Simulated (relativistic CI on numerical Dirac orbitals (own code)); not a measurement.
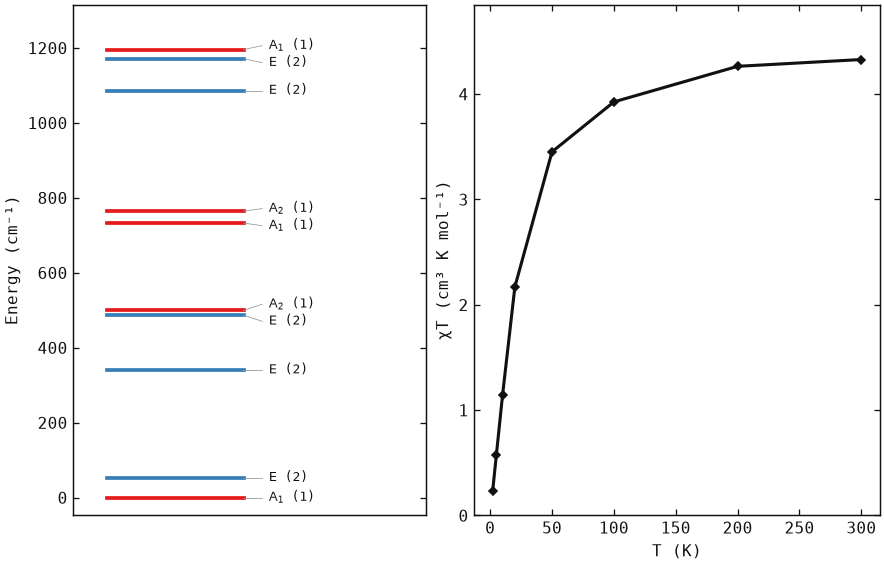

Ni⁴⁺ (3d⁶) in a field of D3d symmetry with 10Dq = 15,300, Dσ = 1,060, Dτ = −430 cm⁻¹. Labels give the double-group representation and, in brackets, the degeneracy; the lowest 10 of 141 levels are drawn. The calculation used Dirac CI, KLI exchange-only orbitals, Breit term, model QED, valence Slater integrals scaled by 0.8. One open-shell configuration in a parametric field without covalency; powder susceptibility by Van Vleck's formula.

### What are the ground level and the first gap?

The free ion's lowest level is ⁵D₄. The ground level is A₁, a singlet, with total spin S = 2.00 (from expectation values). The next level lies at 53 cm⁻¹ (E). The field lowers the ground state by 5,580 cm⁻¹ against the free ion. χT is 0.228 cm³ K mol⁻¹ at 2 K, 3.45 at 50 K and 4.33 at 300 K, an effective moment of 5.88 μB at room temperature.
